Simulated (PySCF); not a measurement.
## Electronic structure of C$_{2}$H$_{14}$SSi$_{4}$ (SMILES CCS[SiH2][SiH]([SiH3])[SiH3]) in real space

```xyz
21

C    -3.7317   -0.1698    0.1873
C    -2.7851    0.9469    0.5783
S    -1.1211    0.3400    1.0123
Si   -0.3145   -0.2210   -0.9088
Si    1.9833   -0.2548   -0.5923
Si    2.7033   -2.1358    0.5856
Si    2.7863    1.7828    0.2134
H    -3.7935   -0.9075    0.9847
H    -4.7263    0.2349    0.0065
H    -3.3868   -0.6650   -0.7182
H    -3.1366    1.4592    1.4737
H    -2.6712    1.6744   -0.2257
H    -0.9717   -1.4783   -1.2852
H    -0.8884    0.7752   -1.8203
H     2.4728   -0.4036   -1.9857
H     3.4611   -1.7680    1.7844
H     1.5916   -2.9838    1.0207
H     3.5862   -2.9877   -0.2154
H     2.2067    2.9330   -0.4853
H     2.4870    1.9470    1.6354
H     4.2397    1.8990    0.0635
```

Geometry: GFN2-xTB.

Method: PBE0/pcSseg-1, SCF density, gas phase, non-relativistic in PySCF.

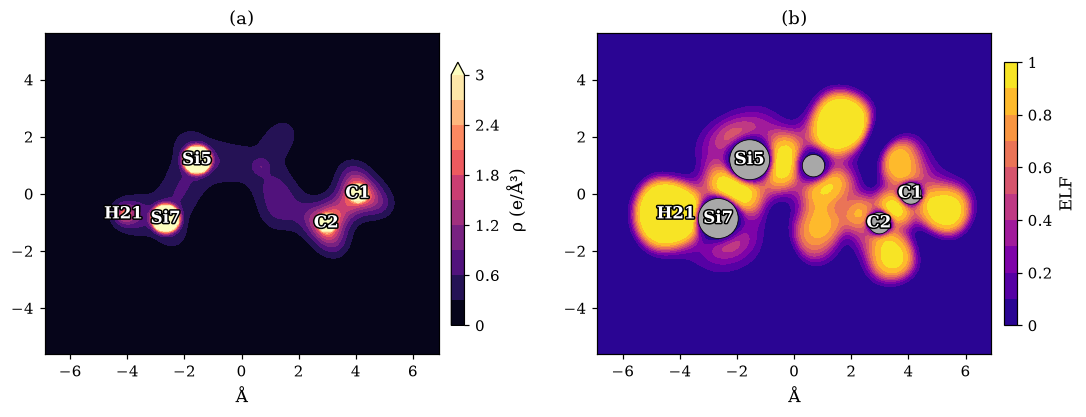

Figure 1. (a) total electron density; (b) ELF on the plane of atoms Si5, Si7 and H21. Grey discs cover the atomic cores in the ELF map.

Q: What do the fields say about this system?

A:
- Atoms in the plane: C, Si and H.
- C–C (1.52 Å): ρ is about 1.7 e/Å³ halfway; the ELF peaks at about 0.95 between the atoms (a covalent bond).
- Si–Si (2.33 Å): ρ at the midpoint is about 0.63 e/Å³; the ELF peaks at about 1 between the atoms: a covalent bond.
- Si–H (1.47 Å): ρ is about 0.79 e/Å³ halfway; the ELF climbs to about 1 towards the hydrogen, as it does in any bond to H.
- The ELF also peaks beside S3, away from the bonds: lone-pair regions.

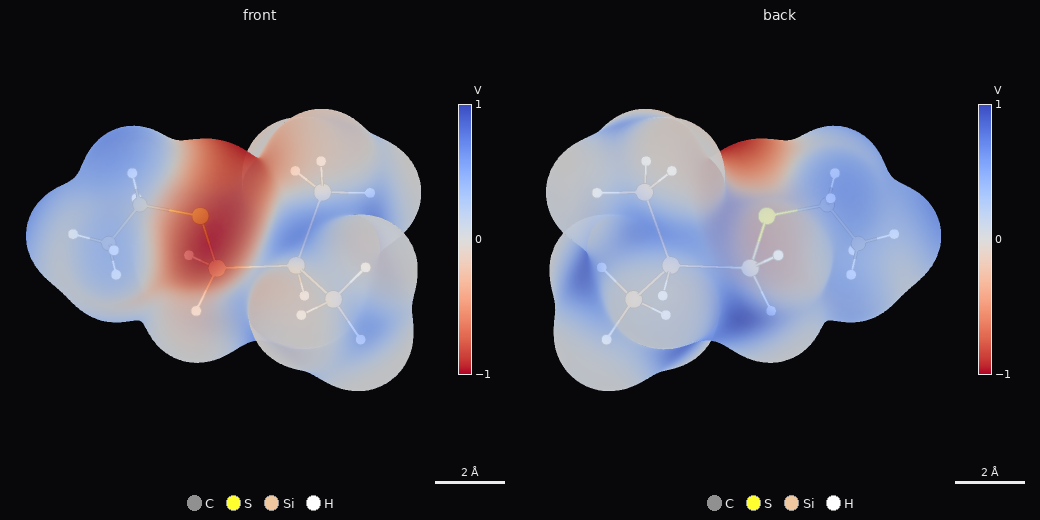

Figure 2. The molecular electrostatic potential painted on the density surface at 0.001 e/bohr³, seen from the front and from behind; red is negative and blue positive.

Q: Where is the surface potential most negative and most positive?

A: The most negative region (about −0.9 V) lies over S3, the most positive (about +0.8 V) over Si4, Si5 and Si6.

The PBE0/pcSseg-1 NMR shielding run behind this (21 atoms in its input) took 56 s (wall time) on one thread of Arm Neoverse V2, with a peak memory of 1 GiB. The host was shared with other jobs.
